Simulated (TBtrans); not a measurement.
# Transmission: benzoquinonedithiol between two carbon chains

The transmission of benzoquinonedithiol between two carbon chains, at zero bias (PBE in SIESTA and TBtrans, DZP basis). The grey steps count the channels that the perfect lead has open at each energy, the most that could pass. Both spins are treated alike.

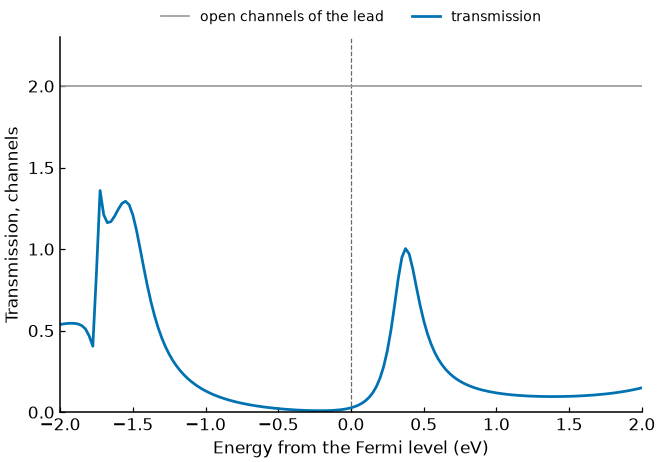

At the Fermi level the lead offers two channels for each spin, of which 0.0265 gets through. That makes a conductance of 0.0265 G₀ (G₀ = 2e²/h) at low temperature; averaged over the energies that count at 300 K it is 0.0297 G₀. Within this window the smallest share passes near −0.2 eV: 0.0084 of two channels. Semilocal functionals put molecular levels too close to the Fermi level, which as a rule makes such conductances too large.

Unless a measurement is named, the values are calculated.

The run (TBtrans, transmission, PBE, HC11SO, 28 atoms, k-mesh 1×1×2, basis DZP, transverse mesh 1×1) took 4.4 s on 2 MPI ranks of Intel Xeon Platinum 8375C at 2.90GHz (Ice Lake), shared host. The earlier runs whose files it reads are not counted.
